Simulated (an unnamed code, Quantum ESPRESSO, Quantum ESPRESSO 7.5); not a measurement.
# Work function of Ir(100), 5 layers, one monolayer of Co on bridge sites

Wanted: work functions and the surface dipole of Ir(100), 5 layers, one monolayer of Co on bridge sites at several levels, with their cost.

Main program and level: Quantum ESPRESSO 7.5; plane-wave DFT, PBE, GBRV ultrasoft pseudopotentials (geometry and cross-check by the unnamed code with PAW datasets; geometry under PBE).

**1. The starting structure**

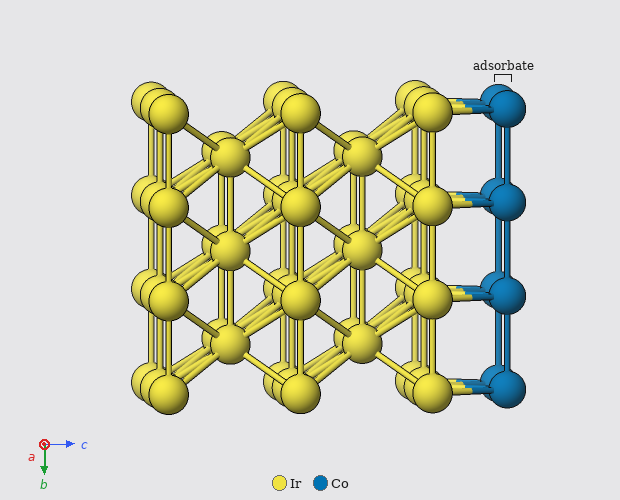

The cell as given, from the side, with the c axis across the page (iridium yellow, cobalt blue). 2×3×1 cells are drawn. Some periodic images of atoms are drawn too.

The cell holds 6 atoms: 5 Ir and 1 Co. Its edges and angles: a = 2.715 Å, b = 2.715 Å, c = 26.680 Å, α = 90.0°, β = 90.0°, γ = 90.0°. It derives from Ir. Vacuum lies along c.

This run has no spin polarisation, although Co can carry a moment. A spin-polarised state was not tried and may lie lower.

**2. Relaxation with the unnamed code**

The geometry comes first, from a plane-wave PAW code, so that the later runs on this slab share one structure.

Input file input.yaml:

```yaml
crystal:
  lattice:
    - [2.7152900398, 0.0, 0.0]
    - [0.0, 2.7152900398, 0.0]
    - [0.0, 0.0, 26.68]
  atoms:
    - { symbol: Ir, position: [0.0, 0.0, 0.3110944528] }
    - { symbol: Ir, position: [0.5, 0.5, 0.3830584708] }
    - { symbol: Ir, position: [0.0, 0.0, 0.4550224888] }
    - { symbol: Ir, position: [0.5, 0.5, 0.5269865067] }
    - { symbol: Ir, position: [0.0, 0.0, 0.5989505247] }
    - { symbol: Co, position: [0.5, 0.0, 0.6851223773] }
kpoints:
  mp_grid: { grid: [10, 10, 1] }
hamiltonian:
  xc: pbe
scf:
  occupations: { method: fermi_dirac, width: 0.1 }
  convergence: { dr2_threshold: 1.0e-08 }
efield:
  axis: 3
  dipole_correction: true
  ramp_position: 0.97
  ramp_width: 0.04
relax:
  f_tol: 0.01
  constraints: [{ sites: [0, 1, 2] }]
output:
  write_potential: true
  write_density: true
  volumetric_format: npy
```

Run with:

```console
> dft run input.yaml --threads 4 --pin off --max-ram 8192MiB --backend cpu --events-out ev --progress --plain --runs-dir out
```

Numbers of over 12 decimals in the logs are rounded to 6 here.

The log of the run:

```text
Engine: dft, aarch64-unknown-linux-gnu
Pseudopotentials: kind: paw
Pseudopotential: Ir, paw, valence charge 17, recommended cutoff 420 eV (normal), Ir.paw
Pseudopotential: Co, paw, valence charge 17, recommended cutoff 420 eV (normal), Co.paw
Functional definition: PBE
  parameter kappa = 0.804
  parameter beta = 0.066725
  exchange = pbe_x(kappa = kappa, mu = beta*pi^2/3)
  correlation = pbe_c(beta = beta)
Crystal: 6 atoms, lattice volume = 196.706 Å³
Basis set: ecut = 420 eV, 3917 PW (Γ), exchange–correlation on 40×40×360 points (8 copies of the dense FFT grid, shifted against one another)
Bands: 62, of which v1, the nominal top of the filled ones, is band 51 counted from 1 (50 counted from 0)
Symmetry: 4 space group operations
Space group: Pmm2 (ITA 25), of the structure as read, at distance tolerance 5.8e-5 Å
k-points: 36 of 100
Non-local potential: Ir, projectors of the file, l = 0: 3, l = 1: 2, l = 2: 2, l = 3: 1
Non-local potential: Co, projectors of the file, l = 0: 3, l = 1: 2, l = 2: 3, l = 3: 1
PAW form: soft (Blöchl's): semilocal exchange-correlation on the pseudo side does not see the compensation charge
PAW one-centre angular grid: Ir, 590 points (default); XC on 64 Gauss nodes
PAW one-centre angular grid: Co, 590 points (default); XC on 64 Gauss nodes
Initial density: superposition of atomic densities (neutral atoms: chi_scale 0, normalization atom), corrected by the library's trained network
Initial wavefunctions: pseudopotential atomic-orbital guess
Functional: x = pbe(κ = 0.804, μ = 0.219515), c = pbe(β = 0.066725)
SCF iter   1: F=—  HF=-64799.250245 eV  |F-HF|=—  |Δ(HF+E_count)|=         —  Δρ=6.45e-2  dr2=5.00e1  ethr=1.77e-3  p=0.044 e·Å  D=4.08e-2 V/Å  ΔV_dip=-1.09 eV  dr2_dipole=2.20e1  V_vac-E_F(+/−)=4.23/5.31 eV  ⟨swp⟩=7.8  Hψ=9461  notcnv=0  defer=8
efield: sawtooth ramp at fractional position 0.9700 (set: `efield.ramp_position`, or a place that a band, a saddle search or an elastic batch's reference lends), width 0.0400; the density the first Hamiltonian is built on has a dipole p = 0.044 e·Å; the dipole correction subtracts the counter field D = 4.08e-2 V/Å, which shifts the + side's vacuum level by -1.09 eV against the − side's; the planar-averaged density in the ramp window peaks in size at 1.3e-5 e/Å³
preconditioner: auto → LDOS  [metal: Δε(μ)=0.017 eV  Ē_g=5.824 eV  σ=0.100 eV  W_gap=0.04  n_scr=48 (ndim 8)  ℏωp=19.5 eV  f_vac=0.505  D(μ)=8.14/eV (n_scr^D=74)  β→1.0]
SCF iter   2: F=—  HF=-64798.802264 eV  |F-HF|=—  |Δ(HF+E_count)|=   4.48e-1  Δρ=2.52e-2  dr2=4.22e0  ethr=1.77e-3  p=0.038 e·Å  D=3.47e-2 V/Å  ΔV_dip=-0.93 eV  dr2_dipole=1.91e0  V_vac-E_F(+/−)=4.49/5.42 eV  ⟨swp⟩=2.6  Hψ=2871  notcnv=0  defer=25
SCF iter   3: F=—  HF=-64798.943932 eV  |F-HF|=—  |Δ(HF+E_count)|=   1.42e-1  Δρ=5.30e-3  dr2=1.96e-2  ethr=1.77e-3  p=0.037 e·Å  D=3.39e-2 V/Å  ΔV_dip=-0.90 eV  dr2_dipole=2.75e-4  V_vac-E_F(+/−)=4.57/5.47 eV  ⟨swp⟩=2.1  Hψ=2538  notcnv=0  defer=25
SCF iter   4: F=—  HF=-64798.957820 eV  |F-HF|=—  |Δ(HF+E_count)|=   1.39e-2  Δρ=3.50e-3  dr2=1.94e-2  ethr=1.93e-5  p=0.039 e·Å  D=3.58e-2 V/Å  ΔV_dip=-0.96 eV  dr2_dipole=4.81e-3  V_vac-E_F(+/−)=4.55/5.51 eV  ⟨swp⟩=2.1  Hψ=3684  notcnv=0  defer=24
SCF iter   5: F=—  HF=-64798.961767 eV  |F-HF|=—  |Δ(HF+E_count)|=   3.95e-3  Δρ=5.85e-4  dr2=1.10e-3  ethr=1.91e-5  p=0.040 e·Å  D=3.65e-2 V/Å  ΔV_dip=-0.97 eV  dr2_dipole=2.06e-4  V_vac-E_F(+/−)=4.56/5.53 eV  ⟨swp⟩=1.6  Hψ=2395  notcnv=0  defer=23
SCF iter   6: F=—  HF=-64798.963241 eV  |F-HF|=—  |Δ(HF+E_count)|=   1.47e-3  Δρ=5.19e-4  dr2=1.57e-3  ethr=1.07e-6  p=0.040 e·Å  D=3.71e-2 V/Å  ΔV_dip=-0.99 eV  dr2_dipole=6.65e-4  V_vac-E_F(+/−)=4.56/5.55 eV  ⟨swp⟩=2.1  Hψ=3385  notcnv=0  defer=23
SCF iter   7: F=—  HF=-64798.963307 eV  |F-HF|=—  |Δ(HF+E_count)|=   6.63e-5  Δρ=4.48e-4  dr2=1.48e-3  ethr=1.07e-6  p=0.041 e·Å  D=3.75e-2 V/Å  ΔV_dip=-1.00 eV  dr2_dipole=6.97e-4  V_vac-E_F(+/−)=4.56/5.56 eV  ⟨swp⟩=1.3  Hψ=2294  notcnv=0  defer=23
SCF iter   8: F=—  HF=-64798.963299 eV  |F-HF|=—  |Δ(HF+E_count)|=   8.54e-6  Δρ=7.07e-5  dr2=5.09e-5  ethr=1.07e-6  p=0.041 e·Å  D=3.77e-2 V/Å  ΔV_dip=-1.01 eV  dr2_dipole=3.01e-5  V_vac-E_F(+/−)=4.56/5.57 eV  ⟨swp⟩=1.1  Hψ=2251  notcnv=0  defer=23
SCF iter   9: F=—  HF=-64798.963252 eV  |F-HF|=—  |Δ(HF+E_count)|=   4.63e-5  Δρ=1.40e-5  dr2=2.60e-6  ethr=4.99e-8  p=0.041 e·Å  D=3.76e-2 V/Å  ΔV_dip=-1.00 eV  dr2_dipole=3.86e-7  V_vac-E_F(+/−)=4.56/5.57 eV  ⟨swp⟩=1.5  Hψ=2601  notcnv=0  defer=23
SCF iter  10: F=—  HF=-64798.963011 eV  |F-HF|=—  |Δ(HF+E_count)|=   2.42e-4  Δρ=1.46e-5  dr2=1.95e-6  ethr=2.55e-9  p=0.041 e·Å  D=3.77e-2 V/Å  ΔV_dip=-1.00 eV  dr2_dipole=7.49e-7  V_vac-E_F(+/−)=4.56/5.56 eV  ⟨swp⟩=1.9  Hψ=3042  notcnv=0  defer=23
SCF iter  11: F=—  HF=-64798.963011 eV  |F-HF|=—  |Δ(HF+E_count)|=   3.24e-7  Δρ=7.19e-6  dr2=3.33e-7  ethr=1.91e-9  p=0.041 e·Å  D=3.77e-2 V/Å  ΔV_dip=-1.00 eV  dr2_dipole=1.38e-7  V_vac-E_F(+/−)=4.56/5.56 eV  ⟨swp⟩=1.1  Hψ=2221  notcnv=0  defer=23
SCF iter  12: F=—  HF=-64798.963011 eV  |F-HF|=—  |Δ(HF+E_count)|=   9.18e-8  Δρ=2.34e-6  dr2=3.45e-8  ethr=3.26e-10  p=0.041 e·Å  D=3.77e-2 V/Å  ΔV_dip=-1.00 eV  dr2_dipole=1.37e-8  V_vac-E_F(+/−)=4.56/5.56 eV  ⟨swp⟩=1.5  Hψ=2348  notcnv=0  defer=23
SCF iter  13: F=-64798.963011 eV  HF=-64798.963011 eV  |F-HF|=6.77e-10  |Δ(HF+E_count)|=   4.31e-8  Δρ=6.38e-7  dr2=3.40e-9  ethr=9.80e-12  p=0.041 e·Å  D=3.77e-2 V/Å  ΔV_dip=-1.00 eV  dr2_dipole=1.17e-9  V_vac-E_F(+/−)=4.56/5.56 eV  ⟨swp⟩=9.8  Hψ=15136  notcnv=0
SCF 1 converged in 13 iterations: F = -64798.963011 eV  dr2 = 3.40e-9
  greatest PAW one-centre occupation: 1.001 electrons in one spin orbital (limit 2), on the Co atom at site 5 (counted from 0), in its partial waves of l = 1
relax step   1: F+E_penalty+E_count = -64798.96301133 eV  Δ(F+E_penalty+E_count) = +0.000e0 eV  max|allowed force component| = 1.748e0 eV/Å  Δτ_max = 0.0000 Å  (13 SCF iters, accepted)
Initial density: handed on by an earlier stage of this run
Initial wavefunctions: those handed on with the density
iter 1 solved again at ethr=1.80e-3 eV; its pass at ethr=3.10e-3 eV (dr2=1.83e0 eV) is discarded
SCF iter   1: F=—  HF=-64799.428895 eV  |F-HF|=—  |Δ(HF+E_count)|=         —  Δρ=1.70e-2  dr2=1.84e0  ethr=1.80e-3  p=0.041 e·Å  D=3.76e-2 V/Å  ΔV_dip=-1.00 eV  dr2_dipole=7.52e-1  V_vac-E_F(+/−)=4.53/5.54 eV  ⟨swp⟩=1.1  Hψ=9065  notcnv=0  defer=18
[...]
SCF iter  12: F=-64799.347095 eV  HF=-64799.347095 eV  |F-HF|=2.60e-9  |Δ(HF+E_count)|=   4.78e-8  Δρ=1.43e-6  dr2=8.87e-9  ethr=9.80e-12  p=0.050 e·Å  D=4.60e-2 V/Å  ΔV_dip=-1.23 eV  dr2_dipole=2.68e-9  V_vac-E_F(+/−)=4.33/5.55 eV  ⟨swp⟩=10.0  Hψ=15437  notcnv=0
SCF 3 converged in 12 iterations: F = -64799.347095 eV  dr2 = 8.87e-9
relax step   3: F+E_penalty+E_count = -64799.34709466 eV  Δ(F+E_penalty+E_count) = -1.281e-2 eV  max|allowed force component| = 1.857e-1 eV/Å  Δτ_max = 0.1330 Å  (12 SCF iters, accepted)
iter 1 solved again at ethr=1.00e-3 eV; its pass at ethr=3.10e-3 eV (dr2=1.02e0 eV) is discarded
SCF iter   1: F=—  HF=-64799.364364 eV  |F-HF|=—  |Δ(HF+E_count)|=         —  Δρ=1.18e-2  dr2=1.05e0  ethr=1.00e-3  p=0.050 e·Å  D=4.60e-2 V/Å  ΔV_dip=-1.23 eV  dr2_dipole=4.43e-1  V_vac-E_F(+/−)=4.35/5.58 eV  ⟨swp⟩=1.1  Hψ=6621  notcnv=0  defer=18
efield: sawtooth ramp at fractional position 0.9700 (set: `efield.ramp_position`, or a place that a band, a saddle search or an elastic batch's reference lends), width 0.0400; the density the first Hamiltonian is built on has a dipole p = 0.050 e·Å; the dipole correction subtracts the counter field D = 4.60e-2 V/Å, which shifts the + side's vacuum level by -1.23 eV against the − side's; the planar-averaged density in the ramp window peaks in size at 2.7e-6 e/Å³
preconditioner: auto → LDOS  [metal: Δε(μ)=0.032 eV  Ē_g=5.990 eV  σ=0.100 eV  W_gap=0.08  n_scr=48 (ndim 8)  ℏωp=19.5 eV  f_vac=0.515  D(μ)=8.17/eV (n_scr^D=74)  β→1.0]
SCF iter   2: F=—  HF=-64799.344078 eV  |F-HF|=—  |Δ(HF+E_count)|=   2.03e-2  Δρ=2.62e-3  dr2=1.67e-2  ethr=1.00e-3  p=0.047 e·Å  D=4.31e-2 V/Å  ΔV_dip=-1.15 eV  dr2_dipole=1.15e-3  V_vac-E_F(+/−)=4.40/5.55 eV  ⟨swp⟩=2.9  Hψ=2453  notcnv=0  defer=18
SCF iter   3: F=—  HF=-64799.349723 eV  |F-HF|=—  |Δ(HF+E_count)|=   5.64e-3  Δρ=1.21e-3  dr2=3.74e-3  ethr=1.64e-5  p=0.049 e·Å  D=4.48e-2 V/Å  ΔV_dip=-1.20 eV  dr2_dipole=4.35e-4  V_vac-E_F(+/−)=4.36/5.55 eV  ⟨swp⟩=3.1  Hψ=4932  notcnv=0  defer=18
SCF iter   4: F=—  HF=-64799.351553 eV  |F-HF|=—  |Δ(HF+E_count)|=   1.83e-3  Δρ=5.31e-4  dr2=6.79e-4  ethr=3.67e-6  p=0.049 e·Å  D=4.49e-2 V/Å  ΔV_dip=-1.20 eV  dr2_dipole=2.03e-4  V_vac-E_F(+/−)=4.35/5.55 eV  ⟨swp⟩=2.0  Hψ=3292  notcnv=0  defer=18
SCF iter   5: F=—  HF=-64799.352626 eV  |F-HF|=—  |Δ(HF+E_count)|=   1.07e-3  Δρ=4.05e-4  dr2=3.78e-4  ethr=6.66e-7  p=0.049 e·Å  D=4.50e-2 V/Å  ΔV_dip=-1.20 eV  dr2_dipole=3.13e-5  V_vac-E_F(+/−)=4.35/5.55 eV  ⟨swp⟩=2.1  Hψ=3227  notcnv=0  defer=18
SCF iter   6: F=—  HF=-64799.352894 eV  |F-HF|=—  |Δ(HF+E_count)|=   2.68e-4  Δρ=2.00e-4  dr2=1.41e-4  ethr=3.70e-7  p=0.049 e·Å  D=4.54e-2 V/Å  ΔV_dip=-1.21 eV  dr2_dipole=3.38e-5  V_vac-E_F(+/−)=4.34/5.55 eV  ⟨swp⟩=1.5  Hψ=2450  notcnv=0  defer=18
SCF iter   7: F=—  HF=-64799.352952 eV  |F-HF|=—  |Δ(HF+E_count)|=   5.83e-5  Δρ=7.44e-5  dr2=2.42e-5  ethr=1.38e-7  p=0.050 e·Å  D=4.56e-2 V/Å  ΔV_dip=-1.22 eV  dr2_dipole=7.86e-6  V_vac-E_F(+/−)=4.33/5.55 eV  ⟨swp⟩=1.6  Hψ=2548  notcnv=0  defer=18
SCF iter   8: F=—  HF=-64799.352962 eV  |F-HF|=—  |Δ(HF+E_count)|=   9.10e-6  Δρ=2.51e-5  dr2=4.03e-6  ethr=2.37e-8  p=0.050 e·Å  D=4.56e-2 V/Å  ΔV_dip=-1.22 eV  dr2_dipole=1.64e-6  V_vac-E_F(+/−)=4.33/5.55 eV  ⟨swp⟩=1.8  Hψ=2545  notcnv=0  defer=18
SCF iter   9: F=—  HF=-64799.352711 eV  |F-HF|=—  |Δ(HF+E_count)|=   2.51e-4  Δρ=7.92e-6  dr2=6.58e-7  ethr=3.95e-9  p=0.050 e·Å  D=4.56e-2 V/Å  ΔV_dip=-1.22 eV  dr2_dipole=2.98e-7  V_vac-E_F(+/−)=4.33/5.55 eV  ⟨swp⟩=1.7  Hψ=2448  notcnv=0  defer=18
SCF iter  10: F=—  HF=-64799.352711 eV  |F-HF|=—  |Δ(HF+E_count)|=   1.14e-7  Δρ=3.90e-6  dr2=6.13e-8  ethr=6.45e-10  p=0.050 e·Å  D=4.56e-2 V/Å  ΔV_dip=-1.22 eV  dr2_dipole=2.20e-8  V_vac-E_F(+/−)=4.33/5.55 eV  ⟨swp⟩=1.7  Hψ=2485  notcnv=0  defer=18
SCF iter  11: F=-64799.352711 eV  HF=-64799.352711 eV  |F-HF|=2.86e-8  |Δ(HF+E_count)|=   4.11e-9  Δρ=9.02e-7  dr2=3.40e-9  ethr=9.80e-12  p=0.050 e·Å  D=4.56e-2 V/Å  ΔV_dip=-1.22 eV  dr2_dipole=1.43e-9  V_vac-E_F(+/−)=4.33/5.55 eV  ⟨swp⟩=10.0  Hψ=15568  notcnv=0
SCF 4 converged in 11 iterations: F = -64799.352711 eV  dr2 = 3.40e-9
relax step   4: F+E_penalty+E_count = -64799.35271083 eV  Δ(F+E_penalty+E_count) = -5.616e-3 eV  max|allowed force component| = 6.657e-3 eV/Å  Δτ_max = 0.0499 Å  (11 SCF iters, accepted)
NSCF: frozen V_eff on 36 k-points
the band table was solved once a step of the walk had ended and its energy, with any forces and stress, was formed, with the checks that follow a solve (11115 applications of the Hamiltonian). They found nothing against the state; the energy, forces and stress were not computed again (output.eigenvalues in the input reference)
WARN: The output density's exchange-correlation potential varies sharply where the density is thin. Do not read a vacuum level from v_tot or v_xc, or from such a field of the output density. On a cell that repeats whose density bears no net charge and no dipole along the vacuum's axis use v_es (v_loc + v_h of the components); under efield.dipole_correction with no amplitude use v_es + v_field, which holds any externa [...]
SCF converged after 11 iterations
Free energy (F): -64799.352711 eV
Harris-Foulkes:  -64799.352711 eV  (|F-HF|=2.86e-8)
Internal energy: -64799.075648 eV  (E = F + TS)
E sigma→0 (E₀):  -64799.214179 eV
Entropy (-TS):   -0.277063 eV (-46.177 meV/atom)
Fermi energy:    7.416890 eV
Dipole field:    D = 0.045596 V/Å  (p = 0.049566 e·Å, saw-weighted, corrected)
Work function:   Φ+ = 4.3333 eV   Φ− = 5.5498 eV
Levels:          The Fermi level and band energies are counted from a zero that moves with the ramp; work functions are not
--- Per-component energies (eV) ---
  E_band       = -2374.396774
  E_kinetic    = 3560.710650
  E_local      = -191338.913484  (includes V_loc(G=0)·N_el)
  E_nonlocal   = 825.256705
  E_hartree    = 93965.974105
  E_xc         = -1492.835780
  E_vxc        = -1697.418076  (∫ρ·V_xc dr)
  E_paw        = -47636.303320  (= ΣΔE_a)
  E_vpaw       = -1655.688993  (= ΣTr[D̂ρ^β])
  E_aug_tail   = 0.000352  (compensation charges beyond the density's cutoff)
  E_efield     = 0.001130  (sawtooth field / dipole correction)
  E_vefield    = -0.293824  (∫n·V_field dr)
  E_ewald      = 77317.033995
  E_smearing   = -0.277063  (= −TS)
  E_closure    = -0.000000  (closes the sum)
  Σ components = -64799.352711   (vs F -64799.352711, Δ=0.00e0)
--- Forces (eV/Å), atoms counted from 1 ---
  atom   1  Ir     0.00000000     0.00000000     0.60936579
  atom   2  Ir    -0.00000000     0.00000000    -0.84808284
  atom   3  Ir     0.00000000     0.00000000     0.22790639
  atom   4  Ir     0.00000000     0.00000000     0.00665676
  atom   5  Ir    -0.00000000     0.00000000    -0.00231443
  atom   6  Co     0.00000000     0.00000000     0.00648501
  max |Σ_I F_I| component: 1.67e-5 eV/Å
--- Band table (eV; the first three rows and the last of 36) ---
  k-point 0: bands = [... 47 lower, 6.5658, 6.8118, 6.8776, 6.8919, 7.3580, 7.6515, 7.7605, 8.0245, ... 7 higher]
  k-point 1: bands = [... 47 lower, 6.3332, 6.4894, 6.9056, 6.9134, 7.2647, 7.3433, 7.3909, 7.8641, ... 7 higher]
  k-point 2: bands = [... 47 lower, 6.3393, 6.3984, 6.6231, 6.6919, 6.9140, 7.2463, 7.5814, 7.7140, ... 7 higher]
  k-point 35: bands = [... 47 lower, 8.0387, 8.1133, 8.9370, 8.9794, 9.0041, 9.1782, 9.7027, 10.4548, ... 7 higher]
--- Relaxed structure (4 steps of the walk, 4 accepted, 0 SCFs on fresh bases) ---
  F+E_penalty+E_count = -64799.35271083 eV   max|allowed force component| = 6.657e-3 eV/Å
  atoms:
    - { symbol: Ir, position: [0.0, 0.0, 0.3110944528] }
    - { symbol: Ir, position: [0.500000, 0.500000, 0.3830584708] }
    - { symbol: Ir, position: [0.0, 0.0, 0.455022] }
    - { symbol: Ir, position: [0.500000, 0.500000, 0.529316] }
    - { symbol: Ir, position: [3.552157987951469e-18, 0.0, 0.601121] }
    - { symbol: Co, position: [0.500000, 0.0, 0.674705] }
```

Run time: 50 s. Hardware: 4 threads of Arm Neoverse V1, shared host; peak memory 0.74 GiB; 3.3 min of CPU time.

Step by step:

```
step  energy less that of the first step (eV)  largest force component (eV/Å)
   1                                   0.0000                          1.7480
   2                                  -0.3713                          0.3917
   3                                  -0.3841                          0.1857
   4                                  -0.3897                          0.0067
```

Forces are held to the 4 operations that the run works with; a distortion that breaks them can't arise in this run.

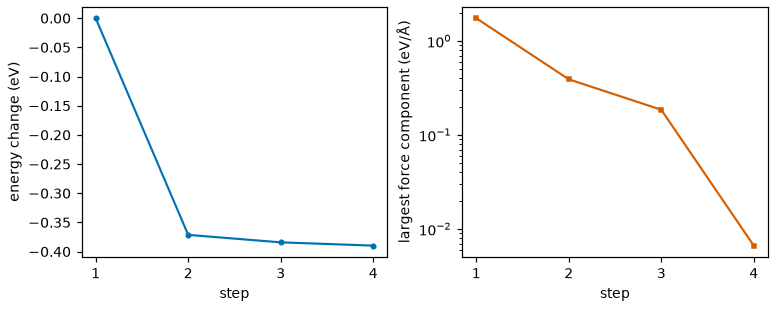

Energy and largest force along the relaxation.

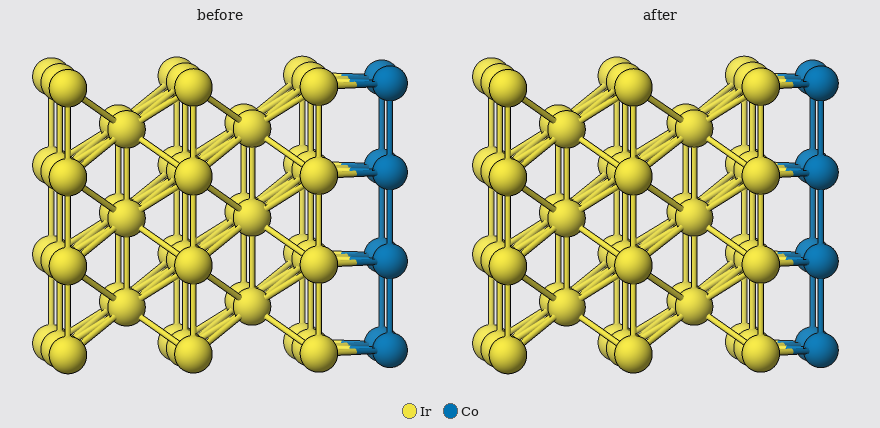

The structure before and after the relaxation, drawn at the same scale.

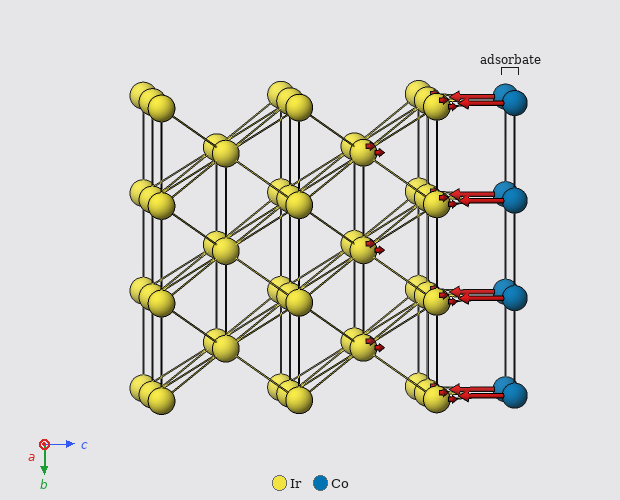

Displacements in the relaxation, exaggerated; the longest in the cell stands for 0.28 Å. 2×3×1 cells are drawn. Some periodic images of atoms are drawn too.

The atoms that moved most (Å):

```
atom     dx     dy      dz  length
 Co6  0.000  0.000  -0.278   0.278
 Ir4  0.000  0.000   0.062   0.062
 Ir5  0.000  0.000   0.058   0.058
```

Final coordinates:

```xyz
6
Lattice="2.7153 0.0000 0.0000 0.0000 2.7153 0.0000 0.0000 0.0000 26.6800" Properties=species:S:1:pos:R:3
Ir    0.0000    0.0000    8.3000
Ir    1.3576    1.3576   10.2200
Ir    0.0000    0.0000   12.1400
Ir    1.3576    1.3576   14.1221
Ir    0.0000    0.0000   16.0379
Co    1.3576    0.0000   18.0011
```

The relaxation lowers the energy by 65 meV an atom. Held were the atoms numbered 1, 2 and 3; the forces quoted are those on the free ones.

Numbers from this step:

| Property | Result |
| --- | --- |
| free energy | -64799.3527 eV |
| energy at zero smearing | -64799.2142 eV |
| smearing term TS | 0.2771 eV |
| Fermi energy | 7.417 eV |
| symmetry operations | 4 |
| work function of the upper face | 4.333 eV |
| work function of the lower face | 5.550 eV |
| dipole along the normal | 0.04957 e·Å |

(Part 1 of 10 ends here.)

[Logs are printed without paths, hosts, clocks, repeated set-up lines and the standing remarks that a program may print on its own settings, such as how far it seeks lower states.]

[Hosts, paths, dates, database ids (printed as entryN), source tags and the programs' standing remarks are cut or masked in the printed files.]

[Maps of the electrostatic potential energy from the unnamed code leave out the sawtooth potential of an applied field or a dipole correction, so their vacuum need not be flat; planar profiles and work functions include it.]
